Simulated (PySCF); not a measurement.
# C₂H₂N₂Si: NMR shifts, electronic excitations and K edges in gas and solvents, part 2 of 2

PySCF 2.14.0. Atoms count from 0.

### Step 6. Ultraviolet spectrum: CAM-B3LYP/def2-SVPD in benzene

Job settings and geometry (Å):

```
{"job": {"kind": "uv", "xc": "CAM-B3LYP", "basis": "def2-SVPD", "solvent": "benzene", "nstates": 6, "ntriplets": 0}, "charge": 0, "multiplicity": 1}
N     -2.624699    -0.586983     0.219979
C     -1.550467    -0.157634     0.149552
Si     0.149054     0.565141     0.046084
C      1.316696    -0.836632    -0.260799
N      2.065889    -1.699975    -0.453072
H      0.483955     1.204490     1.340571
H      0.205900     1.504399    -1.099061
```

With the program's defaults for keys left out, this is: TDDFT CAM-B3LYP/def2-SVPD, vertical, IEF-PCM benzene (non-equilibrium linear response), core orbitals frozen in the response.

Log:

```text
coarse grid: 7160 points
cycle   1  E = -475.9298453120  dE =  3.777e-01  |g| = 5.247e-01  |ddm| = 3.337e+00
cycle   2  E = -475.7883927579  dE =  1.415e-01  |g| = 9.946e-01  |ddm| = 1.453e+00
cycle   3  E = -476.0094589387  dE = -2.211e-01  |g| = 4.350e-02  |ddm| = 8.639e-01
cycle   4  E = -476.0100841661  dE = -6.252e-04  |g| = 1.895e-02  |ddm| = 1.294e-01
cycle   5  E = -476.0101726896  dE = -8.852e-05  |g| = 2.661e-03  |ddm| = 3.256e-02
cycle   6  E = -476.0101751033  dE = -2.414e-06  |g| = 6.188e-04  |ddm| = 6.700e-03
final grid: 67072 points
cycle   7  E = -476.0773950227  dE = -8.446e-06  |g| = 9.610e-04  |ddm| = 3.060e-02
cycle   8  E = -476.0773952144  dE = -1.918e-07  |g| = 6.369e-04  |ddm| = 4.199e-03
cycle   9  E = -476.0773953028  dE = -8.835e-08  |g| = 2.601e-04  |ddm| = 8.554e-04
cycle  10  E = -476.0773953149  dE = -1.212e-08  |g| = 1.210e-04  |ddm| = 3.115e-04
cycle  11  E = -476.0773953182  dE = -3.256e-09  |g| = 9.976e-06  |ddm| = 1.913e-04
cycle  12  E = -476.0773953182  dE = -1.091e-11  |g| = 1.114e-05  |ddm| = 1.910e-05
converged SCF energy = -476.0773953182

Static polarisability (au): isotropic 60.799, principal 47.531 59.659 75.206

Singlet excitations
state   eV       nm        f      main configurations
  1   6.8828    180.1   0.00224   H->L 0.57, H-3->L+2 0.16, H-2->L+1 0.09
  2   6.9409    178.6   0.00000   H-3->L 0.42, H-1->L+1 0.20, H->L+2 0.20
  3   7.2502    171.0   0.00000   H-1->L+1 0.50, H-3->L 0.18, H-2->L+4 0.14
  4   7.2565    170.9   0.00574   H-1->L 0.27, H-3->L+1 0.19, H->L+1 0.13
  5   7.2588    170.8   0.00832   H->L+1 0.25, H-2->L 0.19, H-1->L 0.14
  6   7.3514    168.7   0.00308   H-2->L+1 0.46, H-1->L+4 0.27, H->L 0.12
```

Run time: 11 s. Hardware: 1 thread of Intel Xeon Platinum 8488C, shared host; peak memory 0.55 GiB.

This run: HOMO -11.59 eV, LUMO -0.38 eV; lowest singlet 6.88 eV.

### Step 7. TDDFT and polarisability: CAM-B3LYP/def2-SVPD in chloroform

Job settings and geometry (Å):

```
{"job": {"kind": "uv", "xc": "CAM-B3LYP", "basis": "def2-SVPD", "solvent": "chloroform", "nstates": 6, "ntriplets": 0}, "charge": 0, "multiplicity": 1}
N     -2.624699    -0.586983     0.219979
C     -1.550467    -0.157634     0.149552
Si     0.149054     0.565141     0.046084
C      1.316696    -0.836632    -0.260799
N      2.065889    -1.699975    -0.453072
H      0.483955     1.204490     1.340571
H      0.205900     1.504399    -1.099061
```

Level: TDDFT CAM-B3LYP/def2-SVPD, vertical, IEF-PCM chloroform (non-equilibrium linear response), core orbitals frozen in the response.

Log:

```text
coarse grid: 7160 points
cycle   1  E = -475.9382348301  dE =  3.693e-01  |g| = 5.090e-01  |ddm| = 3.337e+00
cycle   2  E = -475.8185205494  dE =  1.197e-01  |g| = 9.344e-01  |ddm| = 1.430e+00
cycle   3  E = -476.0128158682  dE = -1.943e-01  |g| = 4.210e-02  |ddm| = 8.299e-01
cycle   4  E = -476.0134001600  dE = -5.843e-04  |g| = 1.813e-02  |ddm| = 1.247e-01
cycle   5  E = -476.0134816907  dE = -8.153e-05  |g| = 2.564e-03  |ddm| = 3.199e-02
cycle   6  E = -476.0134839276  dE = -2.237e-06  |g| = 5.896e-04  |ddm| = 6.446e-03
final grid: 67072 points
cycle   7  E = -476.0806942831  dE = -8.437e-06  |g| = 9.442e-04  |ddm| = 3.026e-02
cycle   8  E = -476.0806944791  dE = -1.960e-07  |g| = 5.953e-04  |ddm| = 4.194e-03
cycle   9  E = -476.0806945592  dE = -8.007e-08  |g| = 2.265e-04  |ddm| = 8.155e-04
cycle  10  E = -476.0806945677  dE = -8.515e-09  |g| = 1.252e-04  |ddm| = 2.990e-04
cycle  11  E = -476.0806945711  dE = -3.463e-09  |g| = 8.098e-06  |ddm| = 1.935e-04
cycle  12  E = -476.0806945712  dE = -1.353e-11  |g| = 8.692e-06  |ddm| = 1.946e-05
converged SCF energy = -476.0806945712

Static polarisability (au): isotropic 64.899, principal 51.074 63.920 79.702

Singlet excitations
state   eV       nm        f      main configurations
  1   6.9024    179.6   0.00246   H->L 0.58, H-3->L+2 0.16, H-2->L+1 0.09
  2   6.9767    177.7   0.00000   H-3->L 0.43, H->L+2 0.21, H-1->L+1 0.19
  3   7.2897    170.1   0.01173   H->L+1 0.36, H-2->L 0.29, H-3->L+3 0.12
  4   7.2961    169.9   0.00000   H-1->L+1 0.51, H-3->L 0.17, H-2->L+3 0.15
  5   7.2971    169.9   0.00315   H-1->L 0.39, H-3->L+1 0.27, H->L+3 0.14
  6   7.3883    167.8   0.00316   H-2->L+1 0.47, H-1->L+3 0.28, H->L 0.11
```

It took 11 s on 1 thread of Intel Xeon Platinum 8488C, shared host; peak memory 0.55 GiB.

This run: HOMO -11.51 eV, LUMO -0.32 eV; lowest singlet 6.90 eV.

### Step 8. K-edge absorption: BHandHLYP/def2-SVPD+aug-pcX-1+pcseg-1

Job settings and geometry (Å):

```
{"job": {"kind": "xas", "xc": "BHandHLYP", "basis": {"default": "aug-pcX-1", "H": "pcseg-1", "Si": "def2-SVPD"}}, "charge": 0, "multiplicity": 1}
N     -2.624699    -0.586983     0.219979
C     -1.550467    -0.157634     0.149552
Si     0.149054     0.565141     0.046084
C      1.316696    -0.836632    -0.260799
N      2.065889    -1.699975    -0.453072
H      0.483955     1.204490     1.340571
H      0.205900     1.504399    -1.099061
```

With the program's defaults for keys left out, this is: core-valence-separated TDA BHandHLYP/aug-pcX-1 H:pcseg-1 Si:def2-SVPD, K edges, non-relativistic, gas phase.

Log:

```text
coarse grid: 7160 points
cycle   1  E = -476.0250009378  dE =  4.211e-01  |g| = 5.372e-01  |ddm| = 2.837e+00
cycle   2  E = -475.8757934092  dE =  1.492e-01  |g| = 1.024e+00  |ddm| = 1.092e+00
cycle   3  E = -476.1108309584  dE = -2.350e-01  |g| = 4.249e-02  |ddm| = 6.629e-01
cycle   4  E = -476.1115009096  dE = -6.700e-04  |g| = 1.696e-02  |ddm| = 1.157e-01
cycle   5  E = -476.1115791082  dE = -7.820e-05  |g| = 3.480e-03  |ddm| = 2.946e-02
cycle   6  E = -476.1115823419  dE = -3.234e-06  |g| = 9.550e-04  |ddm| = 4.049e-03
final grid: 67072 points
cycle   7  E = -476.1654506726  dE = -3.626e-05  |g| = 1.782e-03  |ddm| = 1.651e-02
cycle   8  E = -476.1654502885  dE =  3.841e-07  |g| = 2.142e-03  |ddm| = 2.472e-03
cycle   9  E = -476.1654511803  dE = -8.918e-07  |g| = 6.047e-04  |ddm| = 1.638e-03
cycle  10  E = -476.1654512560  dE = -7.570e-08  |g| = 1.638e-04  |ddm| = 4.275e-04
cycle  11  E = -476.1654512615  dE = -5.542e-09  |g| = 3.460e-05  |ddm| = 1.302e-04
cycle  12  E = -476.1654512617  dE = -1.402e-10  |g| = 2.547e-05  |ddm| = 3.485e-05
converged SCF energy = -476.1654512617

C K edge
   eV          f      from atoms
  282.977   0.03165   C1 C3
  282.980   0.06103   C3 C1
  283.036   0.00064   C1 C3
  283.038   0.09668   C3 C1
  285.830   0.01473   C1
  285.835   0.01113   C3
  286.897   0.00704   C1
  286.905   0.00735   C3
  287.001   0.00022   C1
  287.005   0.00025   C3
  287.467   0.01421   C1
  287.468   0.01746   C3

N K edge
   eV          f      from atoms
  396.623   0.04808   N0 N4
  396.624   0.07837   N4 N0
  396.733   0.03676   N4
  396.734   0.08956   N0
  401.437   0.00261   N0
  401.444   0.00254   N4
  401.724   0.00025   N0
  401.727   0.00027   N4
  402.039   0.00106   N0
  402.048   0.00106   N4
  402.803   0.00048   N0
  402.806   0.00045   N4
```

Wall time 8.6 s (1 thread of Intel Xeon Platinum 8488C, shared host); peak memory 0.65 GiB.

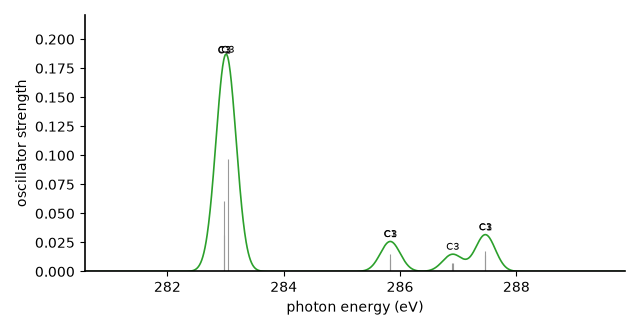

The C K edge. Lines are broadened to a width of 0.40 eV (Gaussian).

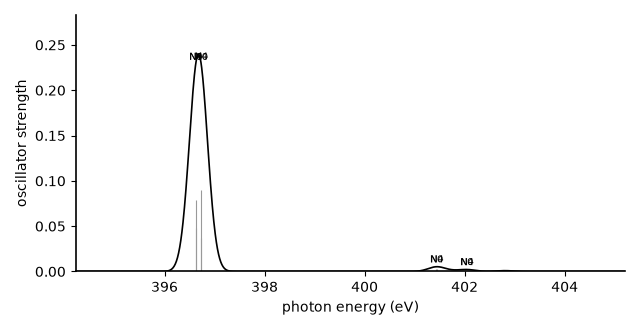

The N K edge. Lines are broadened to a width of 0.40 eV (Gaussian).

### Step 9. Side by side: NMR shifts

Shifts (ppm), means over like atoms, with basis size and wall time:

```tsv
run	C1	H5	N0	Si2	functions	time
PBE0/pcSseg-1 in benzene	121.9	4.68	374.6	-97.8	102	9.7 s
PBE0/pcSseg-1 in chloroform	123.7	4.77	368.9	-96.7	102	6.1 s
```

The continuum's effect on the ground state:

```tsv
solvent	ε	polarisation energy (Eh)	μ (D)
benzene	2.27	-0.0059	4.24
chloroform	4.71	-0.0099	4.54
```

### Step 10. Side by side: electronic excitations

Excitations and ground-state properties, with basis size and wall time:

```tsv
run	lowest singlet (eV)	brightest (eV)	f	gap (eV)	α (Å³)	μ (D)	functions	time
CAM-B3LYP/def2-SVPD	6.85	7.22	0.006	11.21	8.07	3.82	120	10 s
CAM-B3LYP/def2-SVPD in benzene	6.88	7.26	0.008	11.21	9.01	4.34	120	11 s
CAM-B3LYP/def2-SVPD in chloroform	6.90	7.29	0.012	11.20	9.62	4.66	120	11 s
```

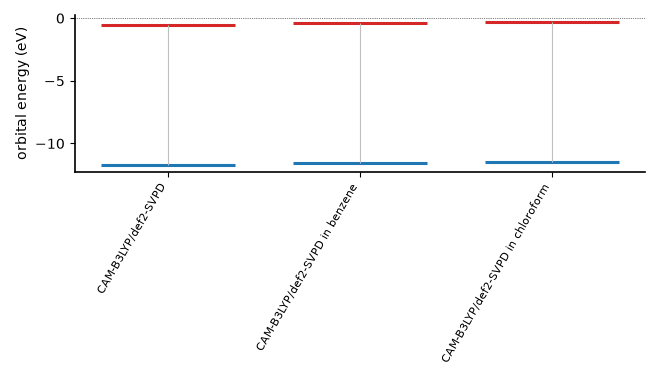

HOMO (blue) and LUMO (red) run by run.

The continuum's effect on the ground state:

```tsv
solvent	ε	polarisation energy (Eh)	μ (D)
benzene	2.27	-0.0062	4.34
chloroform	4.71	-0.0105	4.66
```

### Step 11. Results

This closing draws on all 2 parts.

| quantity | value |
| --- | --- |
| point group | C2v |
| rotational constants (main isotopes) | 9.40, 2.28, 1.87 GHz |
| 13C shifts against TMS (PBE0/pcSseg-1, benzene, means over atoms taken as alike) | 121.9 ppm |
| 1H shifts against TMS (PBE0/pcSseg-1, benzene, means over atoms taken as alike) | 4.68 ppm |
| 15N shifts against NH3 (PBE0/pcSseg-1, benzene, means over atoms taken as alike) | 374.6 ppm |
| 29Si shifts against TMS (PBE0/pcSseg-1, benzene) | -97.8 ppm |
| lowest singlet (CAM-B3LYP/def2-SVPD) | 6.85 eV (181 nm), f = 0.001 |
| brightest single state of those computed | state 5, 7.22 eV, f = 0.006 |
| C K edge | first line 282.98 eV, strongest 283.04 eV (f = 0.097) |
| N K edge | first line 396.62 eV, strongest 396.73 eV (f = 0.090) |
| range of the shift of N0 | 368.9 to 374.6 ppm |
| range of the lowest singlet | 6.85 to 6.90 eV |

**Reading.** Over 7 steps the energy fell by 0.176 eV; of the close pairs, Si2–C3 changed most, 1.907 to 1.850 Å. No frequency check was run at this level, so the end point may be a saddle. At PBE0/pcSseg-1: The largest span, 610 ppm, is at N0, N4, where the paramagnetic term is -444 ppm. The lowest singlet, at 6.85 eV, is HOMO→LUMO 0.54, HOMO−3→LUMO+2 0.16 and is weak; of the 6 states computed, the strongest absorption comes from states 4 to 5 together at 7.22 eV. At the C edge the strongest single line lifts a 1s electron of C3 and C1 into several orbitals, led by LUMO+1 (weight 0.50), 0.1 eV above the first line. At the N edge the strongest single line lifts a 1s electron of N0 into several orbitals, led by LUMO+1 (weight 0.49), 0.1 eV above the first line. Absolute edge energies from this method are off by several eV; spacings are better. Across the 2 runs the shift of N0 (with its like atoms) moves most, between 368.9 (PBE0/pcSseg-1 in chloroform) and 374.6 ppm (PBE0/pcSseg-1 in benzene). The continuum holds electrostatics alone: no hydrogen bonds to the solvent, and the gas-phase geometry is kept. The lowest singlet runs from 6.85 eV (CAM-B3LYP/def2-SVPD) to 6.90 eV (CAM-B3LYP/def2-SVPD in chloroform), while the orbital gap spans 11.20 to 11.21 eV. The lowest state need not be the same one in every run.
